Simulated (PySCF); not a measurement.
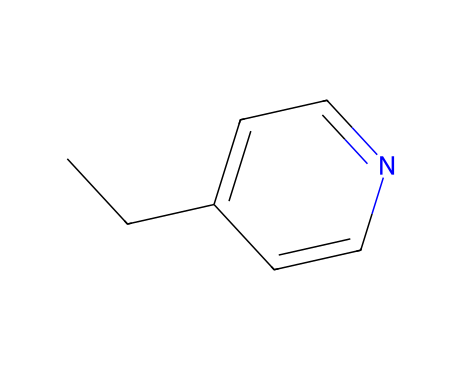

Source: calculation with PySCF.

2D structure.

**Give its SMILES.**

CCc1ccncc1

**Give the formula, hydrogens included.**

C7H9N.

**An optimisation with PBE0-D3(BJ)/def2-SVP gave a structure of which point group?**

Cs. Other conformers may differ.

Time and hardware: the PBE0-D3(BJ)/def2-SVP geometry optimisation behind this (17 atoms in its input) took 56 s of wall time on one thread (processor not recorded).
